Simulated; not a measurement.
**Li2Te2Pt (built on the sites of a database entry of Rb2Te2Pt): a soft mode frozen in**

Wanted: the energy along a soft mode of Li2Te2Pt (built on the sites of a database entry of Rb2Te2Pt) and the structure at the end.

Main program and level: unnamed code; DFT PBEsol, scalar-relativistic, plane waves, PAW.

The structure was built from a prototype and need not be the compound's stable phase.

## (1) Starting point

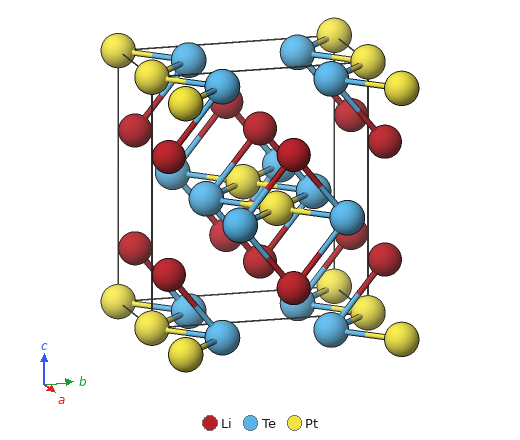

Start, viewed slightly off an axis; lithium red, tellurium blue, platinum yellow. 2×1×1 cells are drawn. This picture shows the conventional cell, with its axes. Some periodic images of atoms are drawn too.

## (2) Modes at Γ

The cell comes from relaxations at this level that are not shown. The zone centre is the only wavevector solved here; it holds the modes that light can see, as far as symmetry allows. No field response is asked, since the mesh shows no gap.

Contents of input.yaml:

```yaml
crystal:
  lattice:
    - [-1.9016524247, 3.6578058321, 4.189318083]
    - [1.9016524247, -3.6578058321, 4.189318083]
    - [1.9016524247, 3.6578058321, -4.189318083]
  atoms:
    - { symbol: Li, position: [0.7347347715, 0.2347347715, 0.5] }
    - { symbol: Li, position: [0.2652652285, 0.7652652285, 0.5] }
    - { symbol: Te, position: [0.2479880892, 0.5, 0.7479880892] }
    - { symbol: Te, position: [0.7520119108, 0.5, 0.2520119108] }
    - { symbol: Pt, position: [0.0, 0.0, 0.0] }
kpoints:
  mp_grid: { grid: [12, 12, 12] }
hamiltonian:
  xc: pbesol
scf:
  occupations: { method: methfessel_paxton, width: 0.2 }
output:
  eigenvalues: true
phonons:
  method: dfpt
```

Started as:

```console
dft run input.yaml --threads 8 --pin off --max-ram 14336MiB --backend cpu --events-out ev --progress --plain --runs-dir out
```

Numbers of over 12 decimals in the logs are rounded to 6 here.

The program printed:

```text
zone centre: on kpoints.mp_grid the ground state, and the responses unless they are solved on pairs of k-points, stand on 476 of the mesh's 1728 k-points, reduced under 2 symmetry operations, with k and −k counted as one. Each operation leaves every solved displacement unchanged or reverses it
Engine: dft, aarch64-unknown-linux-gnu
Pseudopotentials: kind: paw
Pseudopotential: Li, paw, valence charge 3, recommended cutoff 420 eV (normal), Li.paw
Pseudopotential: Te, paw, valence charge 16, recommended cutoff 420 eV (normal), Te.paw
Pseudopotential: Pt, paw, valence charge 18, recommended cutoff 420 eV (normal), Pt.paw
Functional definition: PBEsol
  exchange = pbesol_x
  correlation = pbesol_c
Crystal: 5 atoms, lattice volume = 116.561 Å³
Basis set: ecut = 420 eV, 2289 PW (Γ), exchange–correlation on 80×80×80 points (8 copies of the dense FFT grid, shifted against one another)
Bands: 34, of which v1, the nominal top of the filled ones, is band 28 counted from 1 (27 counted from 0)
Symmetry: 8 space group operations
k-points: 476 of 1728 (irreducible under 2 space group operations, time reversal used)
Non-local potential: Li, projectors of the file, l = 0: 3, l = 1: 2, l = 2: 1
Non-local potential: Te, projectors of the file, l = 0: 2, l = 1: 2, l = 2: 2, l = 3: 2
Non-local potential: Pt, projectors of the file, l = 0: 3, l = 1: 2, l = 2: 2, l = 3: 1
PAW form: soft (Blöchl's): semilocal exchange-correlation on the pseudo side does not see the compensation charge
PAW frozen core: Te, regenerated for the run's functional, and the local potential with it (the file was generated under x = pbe(κ = 0.804, μ = 0.219515), c = pbe(β = 0.066725))
PAW frozen core: Pt, regenerated for the run's functional, and the local potential with it (the file was generated under x = pbe(κ = 0.804, μ = 0.219515), c = pbe(β = 0.066725))
PAW one-centre angular grid: Li, 110 points (default); XC on 64 Gauss nodes
PAW one-centre angular grid: Te, 590 points (default); XC on 64 Gauss nodes
PAW one-centre angular grid: Pt, 590 points (default); XC on 64 Gauss nodes
Initial density: superposition of atomic densities (neutral atoms: chi_scale 0, normalization atom), corrected by the library's trained network
Initial wavefunctions: pseudopotential atomic-orbital guess
Functional: x = pbesol(κ = 0.804, μ = 0.123457), c = pbesol(β = 0.046)
SCF iter   1: F=—  HF=-26595.837943 eV  |F-HF|=—  |Δ(HF+E_count)|=         —  Δρ=3.21e-3  dr2=9.41e-3  ethr=1.77e-3  ⟨swp⟩=6.5  Hψ=68516  notcnv=0
preconditioner: auto → Kerker (q_TF=auto, 2.415 Å⁻¹)  [metal: Δε(μ)=0.008 eV  Ē_g=7.959 eV  σ=0.200 eV  W_gap=0.04  n_scr=32 (ndim 8)  ℏωp=16.8 eV  f_vac=0.001  D(μ)=0.49/eV (n_scr^D=0)]
SCF iter   2: F=—  HF=-26595.835835 eV  |F-HF|=—  |Δ(HF+E_count)|=   2.11e-3  S|Δr|=    0.00e0  Δρ=1.69e-3  dr2=4.59e-3  ethr=1.68e-5  ⟨swp⟩=2.1  Hψ=26002  notcnv=0
SCF iter   3: F=—  HF=-26595.834760 eV  |F-HF|=—  |Δ(HF+E_count)|=   1.08e-3  S|Δr|=    0.00e0  Δρ=4.49e-4  dr2=8.17e-4  ethr=8.20e-6  ⟨swp⟩=2.1  Hψ=26529  notcnv=0
SCF iter   4: F=—  HF=-26595.834598 eV  |F-HF|=—  |Δ(HF+E_count)|=   1.61e-4  S|Δr|=    0.00e0  Δρ=1.89e-4  dr2=1.09e-4  ethr=1.46e-6  ⟨swp⟩=2.0  Hψ=20006  notcnv=0
SCF iter   5: F=—  HF=-26595.834587 eV  |F-HF|=—  |Δ(HF+E_count)|=   1.11e-5  S|Δr|=    0.00e0  Δρ=8.57e-5  dr2=1.36e-5  ethr=1.95e-7  ⟨swp⟩=2.0  Hψ=19444  notcnv=0
SCF iter   6: F=—  HF=-26595.834585 eV  |F-HF|=—  |Δ(HF+E_count)|=   2.49e-6  S|Δr|=    0.00e0  Δρ=4.36e-5  dr2=3.31e-6  ethr=2.43e-8  ⟨swp⟩=2.0  Hψ=27984  notcnv=0
SCF iter   7: F=—  HF=-26595.834585 eV  |F-HF|=—  |Δ(HF+E_count)|=   2.12e-7  S|Δr|=    0.00e0  Δρ=1.15e-5  dr2=2.29e-7  ethr=5.91e-9  ⟨swp⟩=2.0  Hψ=20253  notcnv=0
SCF iter   8: F=—  HF=-26595.834585 eV  |F-HF|=—  |Δ(HF+E_count)|=   5.19e-8  S|Δr|=    0.00e0  Δρ=4.22e-6  dr2=2.95e-8  ethr=4.09e-10  ⟨swp⟩=3.0  Hψ=30565  notcnv=0
SCF iter   9: F=—  HF=-26595.834585 eV  |F-HF|=—  |Δ(HF+E_count)|=   3.46e-9  S|Δr|=    0.00e0  Δρ=1.15e-6  dr2=2.28e-9  ethr=5.28e-11  ⟨swp⟩=2.1  Hψ=25766  notcnv=0
SCF iter  10: F=—  HF=-26595.834585 eV  |F-HF|=—  |Δ(HF+E_count)|=  5.89e-10  S|Δr|=    0.00e0  Δρ=2.90e-7  dr2=1.75e-10  ethr=4.07e-12  ⟨swp⟩=2.0  Hψ=20616  notcnv=0
SCF iter  11: F=—  HF=-26595.834585 eV  |F-HF|=—  |Δ(HF+E_count)|=  4.37e-11  S|Δr|=    0.00e0  Δρ=1.00e-7  dr2=2.30e-11  ethr=1.00e-12  ⟨swp⟩=1.0  Hψ=15569  notcnv=0
SCF iter  12: F=-26595.834585 eV  HF=-26595.834585 eV  |F-HF|=7.28e-12  |Δ(HF+E_count)|=  7.28e-12  S|Δr|=    0.00e0  Δρ=2.66e-8  dr2=1.19e-12  ethr=1.00e-12  ⟨swp⟩=11.0  Hψ=80922  notcnv=0
SCF 1 converged in 12 iterations: F = -26595.834585 eV  dr2 = 1.19e-12
  greatest PAW one-centre occupation: 1.000 electrons in one spin orbital (limit 2), on the Pt atom at site 4 (counted from 0), in its partial waves of l = 0
DFPT response loops at Γ: preconditioner auto → Kerker (q_TF=auto, 2.415 Å⁻¹) (partly filled bands, converged f_vac=0.001); β = 1.00, the filter's whole step (`scf.mixing.beta` (0.50) is not read by the response loops under this deck's `scf.mixing.preconditioner`; to damp them name `kerker` or `kerker_dos`, under which they read `scf.mixing.beta`, and type it under 1.00, their step now; both keys bind the ground state too); Broyden in place of MSR1
SCF converged after 12 iterations
Stability not checked: this state was not tested for a lower state beside it, because cold or Methfessel-Paxton smearing, or corrected tetrahedra, fill the levels in a way that the test cannot read (fill_not_monotonic; see scf.lower_state_search)
Free energy (F): -26595.834585 eV
Harris-Foulkes:  -26595.834585 eV  (|F-HF|=7.28e-12)
Internal energy: -26595.837364 eV  (E = F + TS)
E sigma→0 (E₀):  -26595.835280 eV
Entropy (-TS):   0.002779 eV (0.556 meV/atom)
Fermi energy:    8.313188 eV
--- Per-component energies (eV) ---
  E_band       = -1062.142523
  E_kinetic    = 1046.902042
  E_local      = -6277.347086  (includes V_loc(G=0)·N_el)
  E_nonlocal   = -477.951675
  E_hartree    = 3132.116467
  E_xc         = -529.289720
  E_vxc        = -539.609866  (∫ρ·V_xc dr)
  E_paw        = -18526.933995  (= ΣΔE_a)
  E_vpaw       = -1078.368721  (= ΣTr[D̂ρ^β])
  E_aug_tail   = -0.000150  (compensation charges beyond the density's cutoff)
  E_ewald      = -4964.369859
  E_core_change = 1.036612  (= ΣΔE_core)
  E_smearing   = 0.002779  (= −TS)
  E_closure    = -0.000000  (closes the sum)
  Σ components = -26595.834585   (vs F -26595.834585, Δ=0.00e0)
--- Band table (eV; the first three rows and the last of 476) ---
  k-point 0: bands = [... 24 lower, 6.1952, 7.4996, 7.6706, 7.7967, 9.3921, 10.8083, 10.8687, 12.5833, ... 2 higher]
  k-point 1: bands = [... 24 lower, 6.5148, 7.2736, 7.4566, 7.7756, 9.4952, 10.2360, 11.2741, 12.6815, ... 2 higher]
  k-point 2: bands = [... 24 lower, 6.7066, 6.9505, 7.3697, 7.5837, 9.3199, 9.7668, 11.8718, 12.1366, ... 2 higher]
  k-point 475: bands = [... 24 lower, 5.9359, 7.2608, 8.1946, 8.6026, 11.1431, 11.2464, 11.6550, 12.1563, ... 2 higher]
--- Phonons (Γ-DFPT): 9 representative perturbations + reference, on 476 of 1728 k-points (Σ response iterations 33) ---
  k mesh reduced under 2 symmetry operations, with k and −k counted as one. Each operation leaves every solved displacement unchanged or reverses it
  ASR residual: 2.105e-5 → 0.000e0 eV/Å²; symmetrization residual: 4.730e-6 eV/Å²
  ASR residual per site (eV/Å²): 2.11e-5 2.11e-5 7.63e-6 7.63e-6 8.19e-6
  Γ frequencies (cm⁻¹): -47.40 -33.22 0.00 0.00 0.00 51.72 77.31 123.65 126.60 148.57 157.34 177.49 185.53 260.69 266.16
  non-analytic LO–TO correction: not included (Born effective charges unavailable; polar crystals: no LO–TO splitting at Γ)
```

Wall time 4.2 min (8 threads of Arm Neoverse V2, shared host); peak memory 5.7 GiB.

Numbers from this step:

- volume per atom: 23.31 Å³
- gap on the k-mesh: 0 eV
- sum-rule residual before enforcement: 2.11e-5 eV/Å²
- point group: mmm
- highest optical mode at the zone centre (no LO-TO term): 266.2 cm⁻¹
- lowest optical zone-centre mode: -47.4 cm⁻¹

Patterns of degenerate modes are one choice out of their space. Modes at Γ, with each element's share of the kinetic energy (negative means imaginary):

```csv
mode,frequency (cm⁻¹),symmetry,Li %,Te %,Pt %
1,-47.4,B3u,95,5,0
2,-33.2,B3g,19,81,0
3,0.0,acoustic,3,55,42
4,0.0,acoustic,3,55,42
5,0.0,acoustic,3,55,42
6,51.7,B2g,100,0,0
7,77.3,B1u,2,40,58
8,123.7,B2u,94,0,6
9,126.6,B1g,0,100,0
10,148.6,Ag,3,97,0
11,157.3,B3g,81,19,0
12,177.5,B2u,3,45,52
13,185.5,B3u,2,40,58
14,260.7,B1u,95,5,0
15,266.2,Ag,97,3,0
```

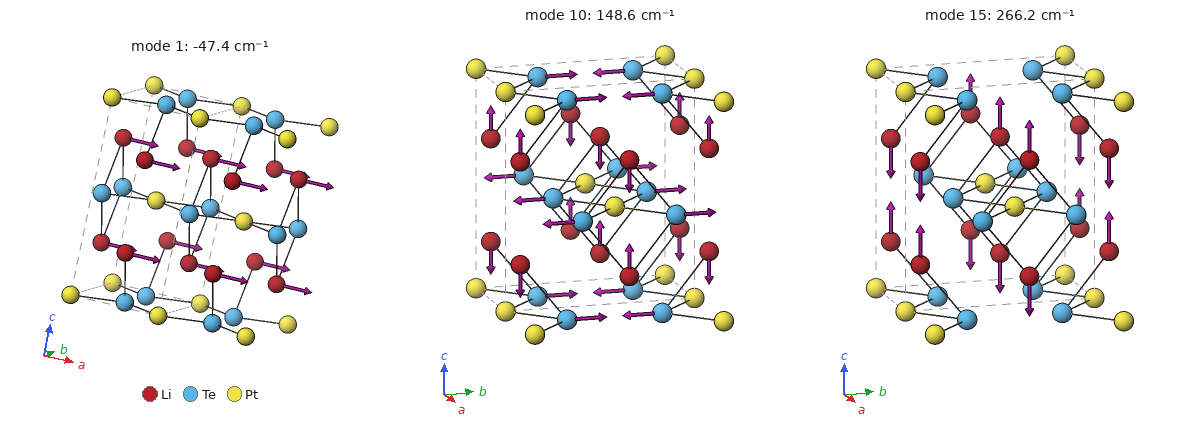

Displacement patterns of modes 1, 10 and 15 at Γ; arrows are exaggerated. 2×1×1 conventional cells are drawn. Some periodic images of atoms are drawn too.

Before it was imposed, the acoustic sum rule was missed by 2.1e-5 eV/Å². Small misses are needed for a sound result but don't prove that mesh and cutoff are converged. The lowest optical mode is imaginary, 47.4i cm⁻¹, so the energy falls along it.

## (3) The mode frozen in, largest atomic shift 0 Å

The mode followed lies at Γ with frequency 47.4i cm⁻¹, the softest among the wavevectors solved. At small amplitude the distorted cell has space group no. 44 by a symmetry search on the positions. The undistorted cell that holds it gives the zero of energy on the same k mesh.

Changes to input.yaml since step 2:

```diff
@@ -18,4 +18,4 @@
 output:
+  forces: true
+  stress: true
   eigenvalues: true
-phonons:
-  method: dfpt
```

The program printed:

```text
[...]
Crystal: 5 atoms, lattice volume = 116.561 Å³
Basis set: ecut = 420 eV, 2289 PW (Γ), exchange–correlation on 80×80×80 points (8 copies of the dense FFT grid, shifted against one another)
Bands: 34, of which v1, the nominal top of the filled ones, is band 28 counted from 1 (27 counted from 0)
Symmetry: 8 space group operations
[...]
k-points: 280 of 1728
[...]
k-point 0: bands = [... 24 lower, 6.1952, 7.4996, 7.6706, 7.7967, 9.3921, 10.8083, 10.8687, 12.5833, ... 2 higher]
  k-point 1: bands = [... 24 lower, 6.5148, 7.2737, 7.4566, 7.7756, 9.4952, 10.2360, 11.2740, 12.6815, ... 2 higher]
  k-point 2: bands = [... 24 lower, 6.7066, 6.9505, 7.3696, 7.5837, 9.3199, 9.7668, 11.8718, 12.1366, ... 2 higher]
  k-point 279: bands = [... 24 lower, 5.9359, 7.2608, 8.1946, 8.6026, 11.1431, 11.2464, 11.6550, 12.1563, ... 2 higher]
[key lines of the parts left out:]
SCF converged after 8 iterations
Free energy (F): -26595.834585 eV
Fermi energy:    8.313180 eV
P = ⅓ Tr σ = -0.0056 GPa (-0.056 kbar)
```

Wall time 6.9 s (8 threads); peak memory 1.1 GiB; 52 s of CPU time.

Numbers from this step:

```yaml
pressure: -0.005603 GPa
energy_from_the_undistorted_cell: 0 meV/atom
```

The run ends at a pressure of -0.01 GPa, with forces up to 2.8e-4 eV/Å.

## (4) The mode frozen in, largest atomic shift 0.32 Å

The atoms are moved along the unstable eigenvector, the largest shift by 0.32 Å, with the cell fixed.

input.yaml, the sections that differ from step 3:

```yaml
crystal:
  lattice:
    - [-1.9016524247, 3.6578058321, 4.189318083]
    - [1.9016524247, -3.6578058321, 4.189318083]
    - [1.9016524247, 3.6578058321, -4.189318083]
  atoms:
    - { symbol: Li, position: [0.7347347715, 0.1505974193, 0.4158626477] }
    - { symbol: Li, position: [0.2652652285, 0.6811278762, 0.4158626477] }
    - { symbol: Te, position: [0.2479880892, 0.504688694, 0.7526767833] }
    - { symbol: Te, position: [0.7520119108, 0.504688694, 0.2567006048] }
    - { symbol: Pt, position: [0.0, -0.000147261, -0.000147261] }
# kpoints, hamiltonian, scf, output: as in step 3
```

The program printed:

```text
[...]
Crystal: 5 atoms, lattice volume = 116.561 Å³
Basis set: ecut = 420 eV, 2289 PW (Γ), exchange–correlation on 80×80×80 points (8 copies of the dense FFT grid, shifted against one another)
Bands: 34, of which v1, the nominal top of the filled ones, is band 28 counted from 1 (27 counted from 0)
Symmetry: 4 space group operations
[...]
k-point 0: bands = [... 24 lower, 6.1911, 7.4814, 7.6594, 7.7827, 9.4025, 10.8329, 10.8503, 12.5356, ... 2 higher]
  k-point 1: bands = [... 24 lower, 6.4986, 7.2700, 7.4385, 7.7577, 9.5082, 10.2379, 11.2856, 12.6113, ... 2 higher]
  k-point 2: bands = [... 24 lower, 6.7026, 6.9278, 7.3501, 7.5608, 9.3398, 9.7864, 11.8404, 12.1632, ... 2 higher]
  k-point 279: bands = [... 24 lower, 5.8707, 7.2953, 8.1831, 8.5856, 11.1204, 11.1810, 11.6737, 12.1407, ... 2 higher]
[key lines of the parts left out:]
SCF converged after 8 iterations
Free energy (F): -26595.838223 eV
Fermi energy:    8.315382 eV
P = ⅓ Tr σ = 0.2332 GPa (2.332 kbar)
```

Elapsed: 12 s, on 8 threads; peak memory 1.1 GiB.

Numbers from this step:

```
pressure                         : 0.2332 GPa
energy from the undistorted cell : -0.705 meV/atom
```

The energy, extrapolated to zero smearing, is -0.70 meV/atom against the undistorted cell.

The run ends at a pressure of 0.23 GPa, with forces up to 0.052 eV/Å.

## (5) Energy along the mode, all amplitudes (two of the runs are shown above)

An imaginary frequency means negative curvature, so the energy should fall and then rise again as anharmonic terms take over.

Numbers from this step:

```yaml
depth_at_the_lowest_point_sampled: 0.705 meV/atom
largest_atomic_shift_at_that_point: 0.32 Å
```

Table of energy from the parent by largest atomic shift:

```csv
largest atomic shift (Å),energy from the parent (meV/atom)
0.000,0
0.040,-0.019
0.080,-0.074
0.140,-0.214
0.220,-0.46
0.320,-0.705
0.450,-0.473
0.600,1.48
```

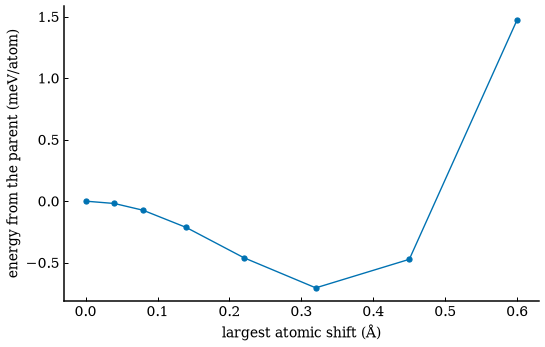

Energy from the parent, plotted against largest atomic shift.

Displacement at unit largest shift by atom:

```csv
atom,x (Å),y (Å),z (Å),size
Li1,-1.00,0.00,0.00,1.00
Li2,-1.00,0.00,0.00,1.00
Te3,0.06,0.00,0.00,0.06
Te4,0.06,0.00,0.00,0.06
Pt5,0.00,0.00,0.00,0.00
```

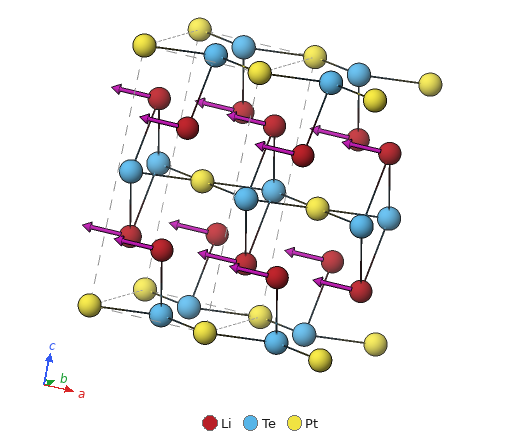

Displacement at unit largest shift as arrows, the longest 1 Å. 2×1×1 conventional cells are drawn. Some periodic images of atoms are drawn too.

The lowest of the steps tried is at 0.32 Å, 0.705 meV/atom below the parent; the bottom of the well need not coincide with a step.

(Continued in part 2 of 3.)

[Logs are printed without paths, hosts, clocks, repeated set-up lines and the standing remarks that a program may print on its own settings, such as how far it seeks lower states.]

[Hosts, paths, dates, database ids (printed as entryN), source tags and the programs' standing remarks are cut or masked in the printed files.]
